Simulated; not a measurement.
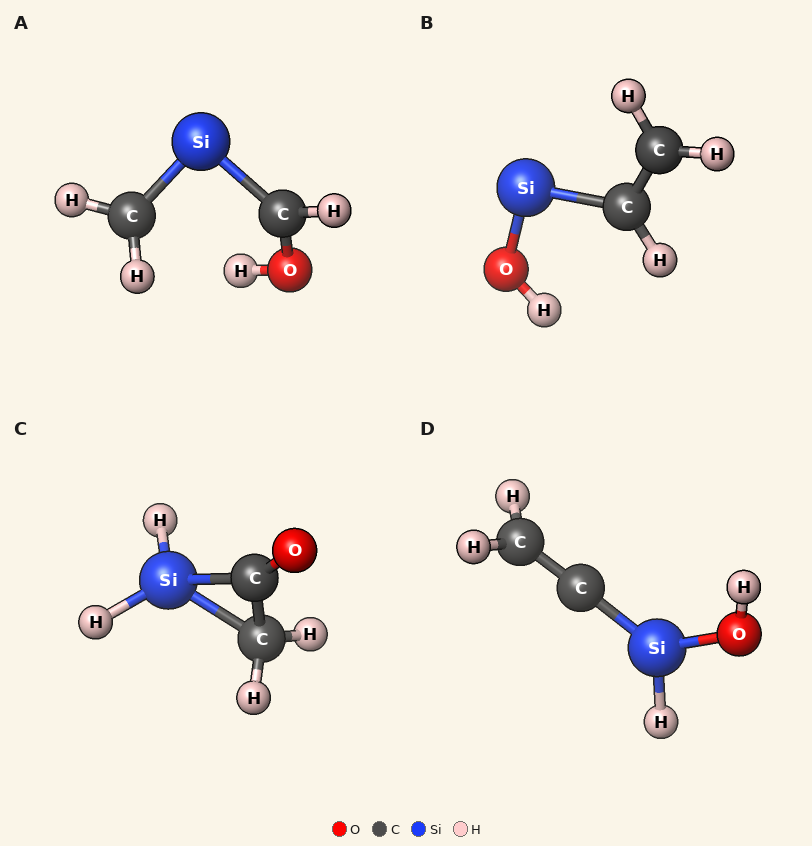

4 stationary structures of one formula. Geometries: PBE0-D4/def2-TZVP. Electronic energies: RHF-CCSD(T) (frozen core)/def2-TZVPP, without zero-point energy. No frequency run is at hand to confirm each as a minimum. Each is one conformer, not always the lowest.

**Which is lowest in energy, and by how much?**

B is lowest (Cs); D lies 92.5 kJ/mol above it (Cs), C lies 173.3 kJ/mol above it, A lies 294.5 kJ/mol above it (C1).

Timing: 4 timed runs behind this (CCSD(T)/def2-TZVPP; inputs of 8 atoms) needed 45 to 53 s of wall time each, on 2 threads of Arm Neoverse V2. The hosts were shared, so the times are rough. The program was a development build.
